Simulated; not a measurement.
## Electronic structure of C2H7AlO2 in real space

Input file:

```
crystal:
  periodic: [false, false, false]
  atoms:
    - {symbol: C, position_ang: [-1.606973, -0.553245, 0.555318]}
    - {symbol: C, position_ang: [-0.517926, -0.569818, -0.518399]}
    - {symbol: Al, position_ang: [1.068592, 0.489841, -0.119382]}
    - {symbol: O, position_ang: [2.409750, 0.633145, -1.154298]}
    - {symbol: O, position_ang: [1.143534, 1.333556, 1.348996]}
    - {symbol: H, position_ang: [-1.972512, 0.459125, 0.741963]}
    - {symbol: H, position_ang: [-2.467758, -1.166301, 0.271697]}
    - {symbol: H, position_ang: [-1.235756, -0.930863, 1.510801]}
    - {symbol: H, position_ang: [-0.195096, -1.600255, -0.715055]}
    - {symbol: H, position_ang: [-0.924813, -0.221915, -1.476540]}
    - {symbol: H, position_ang: [2.478080, 0.204282, -2.004640]}
    - {symbol: H, position_ang: [1.897881, 1.867348, 1.593537]}
basis:
  gaussian: {orbitals: def2-TZVPP}
hamiltonian: {xc: pbe0, dispersion: d4}
output: {orbitals: {seedname: orbitals}}
```

Command:

```sh
dft run in.yaml --threads 4 --pin off --events-out ev --progress --plain --max-ram 10444MiB
```

Geometry: PBE0-D4/def2-TZVP.

Theory: RKS PBE0-D4/def2-TZVPP.

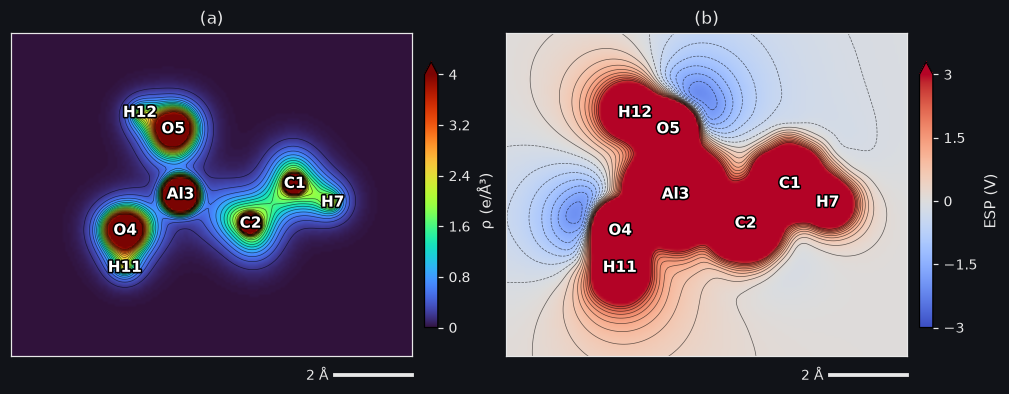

Figure 1. (a) electron density; (b) electrostatic potential on the plane of atoms C2, Al3 and O5.

Q: Describe what can be read from this map.

A: The plane passes through C, Al, O and H nuclei.
C–C (1.53 Å): the density is about 1.6 e/Å³ at the midpoint.
Al–O (1.70 Å): ρ at the midpoint is about 0.91 e/Å³.
C–Al (1.95 Å): the density is about 0.74 e/Å³ at the midpoint.
O–H (0.95 Å): the density is about 3.8 e/Å³ at the midpoint.
C–H (1.09 Å): ρ at the midpoint is about 2 e/Å³.
In this plane, outside the dense part of the molecule, the potential is most negative (−2.1 V) near O5.

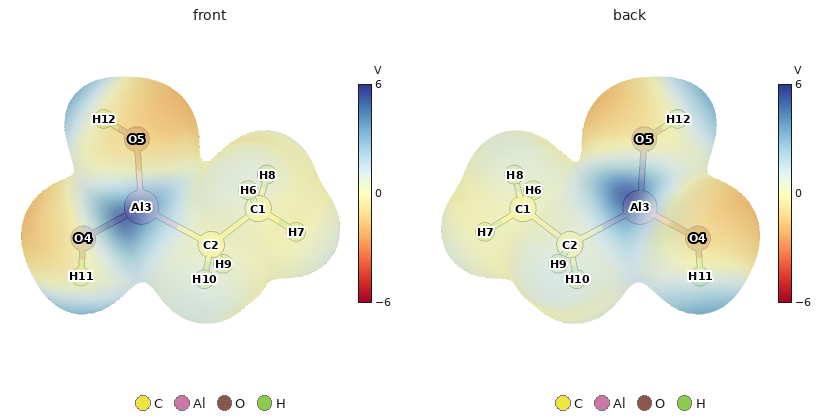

Figure 2. The electrostatic potential painted on the density surface at 0.004 e/bohr³, seen from the front and from behind; the colour scale runs from red (negative) to blue (positive).

Q: Describe the electrostatic potential map.

A: The most negative region (about −1.9 V) lies over O5, the most positive (about +4.9 V) over Al3. O5 is a likely acceptor of a hydrogen bond.

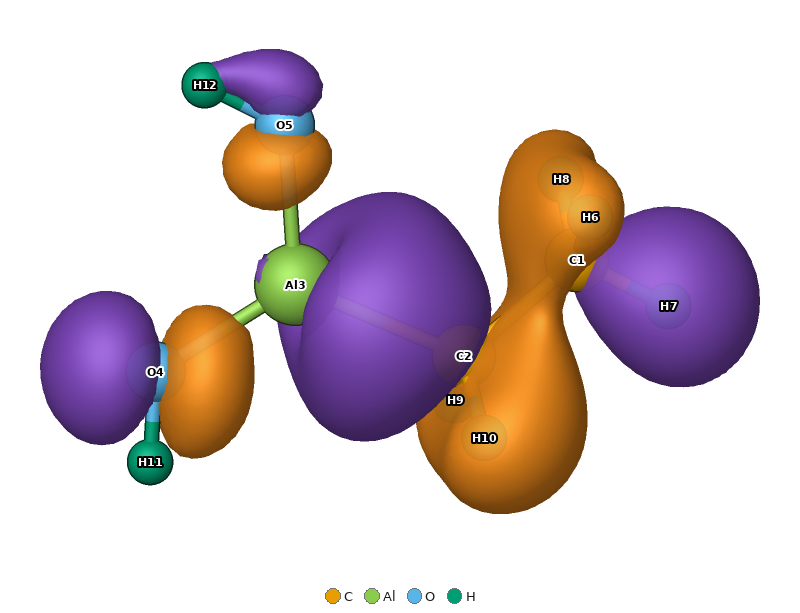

Figure 3. The HOMO at ±0.08 Å⁻³ᐟ² (orange and purple are the two phases), seen at a tilt.

Q: What is the character of this orbital?

A: Its weight (Hirshfeld) is mainly on C2 (about 40 %), Al3 (about 20 %), C1 (about 10 %), O4 (about 10 %) and H7 (about 5 %). Its energy is −7.78 eV.

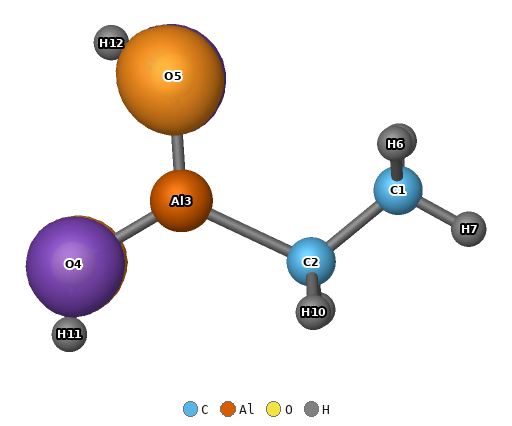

Figure 4. The HOMO−1 at ±0.2 Å⁻³ᐟ² (orange and purple are the two phases), seen across its widest extent.

Q: What is the character of this orbital?

A: By Hirshfeld shares it lies mainly on O5 (about 50 %) and O4 (about 35 %); largely a combination of lone pairs on O5 and O4. Its energy is −8.78 eV.

Run time: the PBE0-D4/def2-TZVPP single point behind this (12 atoms in its input) took 3.1 s (wall time) on 4 threads of Arm Neoverse V1. The host was shared with other jobs. The program was a development build.
